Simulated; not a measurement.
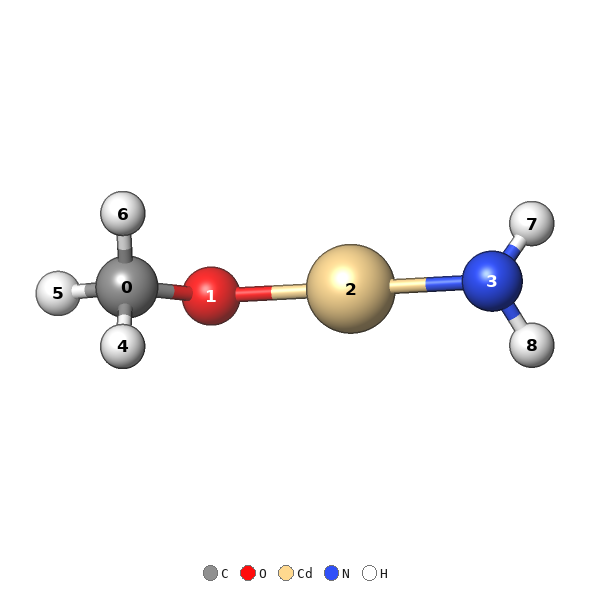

The picture shows the input geometry. Atoms are numbered from 0, in the order of the input.

The calculation was set up as follows.

```yaml
crystal:
  periodic: [false, false, false]
  atoms:
    - {symbol: C, position_ang: [-0.816471, -0.072633, 1.895950]}
    - {symbol: O, position_ang: [-0.390411, -0.921522, 0.870061]}
    - {symbol: Cd, position_ang: [0.349029, -0.248009, -0.821658]}
    - {symbol: N, position_ang: [1.099144, 0.466857, -2.534408]}
    - {symbol: H, position_ang: [-0.012332, 0.561421, 2.299028]}
    - {symbol: H, position_ang: [-1.186386, -0.687430, 2.726219]}
    - {symbol: H, position_ang: [-1.640426, 0.592885, 1.597077]}
    - {symbol: H, position_ang: [0.553379, 0.170362, -3.335816]}
    - {symbol: H, position_ang: [2.044464, 0.138067, -2.696453]}
basis:
  gaussian: {orbitals: def2-SVP}
hamiltonian: {xc: {name: r2SCAN}, dispersion: d3bjatm}
md: {timestep: 0.5 fs, n_steps: 20, ensemble: nve, temperature: 500, initial_velocities: maxwell_boltzmann, seed: 182}
```

Command:

```sh
dft run in.yaml --threads 4 --pin off --events-out ev --progress --plain --max-ram 10444MiB
```

What the program printed (its end):

```
mean field -9214.31297263 eV, -338.6197560584 hartree, gradient 9.9e-6 eV, S^2 0.000000; 1 other end points of the search recorded, 0 dependent functions left out
the calculation of the forces begins
reference -9214.31298651 eV, -338.6197565688 hartree; 23, 23 occupied and 75, 75 virtual orbitals, 1071 factors
md step    20: t =    10.00 fs  T =   384.2 K  F+E_penalty+E_count = -9214.35218015 eV  E_kin = 0.347599 eV  conserved = -9214.00458117 eV  (29 SCF iters)
Total energy: -9214.35219404 eV, -338.6211974188 hartree
Atom 0 at    -0.790422    -0.078176     1.860316 Å, force     0.774859     0.365333     0.326108 eV/Å
Atom 1 at    -0.424973    -0.921354     0.801160 Å, force    -0.520918    -0.539020     1.477137 eV/Å
Atom 2 at     0.355201    -0.246895    -0.805182 Å, force     0.691641     0.473898    -1.318385 eV/Å
Atom 3 at     1.056377     0.455311    -2.555607 Å, force     0.516367     0.388061     0.916166 eV/Å
Atom 4 at     0.074429     0.545873     2.270090 Å, force    -0.670815    -0.535330    -0.233792 eV/Å
Atom 5 at    -1.231764    -0.626025     2.722749 Å, force     0.321079    -0.275891    -0.241000 eV/Å
Atom 6 at    -1.573797     0.621963     1.570332 Å, force    -0.428310     0.586393    -0.169245 eV/Å
Atom 7 at     0.562932    -0.011724    -3.294322 Å, force    -0.145336    -0.351610    -0.775214 eV/Å
Atom 8 at     2.071040     0.344806    -2.703421 Å, force    -0.538566    -0.111834     0.018226 eV/Å
Dipole moment:     0.142874     0.043488    -0.176602 e Å
```

The run converged.

Timing: the run behind this (9 atoms in its input) needed 39 s on 4 threads of Arm Neoverse V1. The host was shared, so the time is rough. The program was a development build.
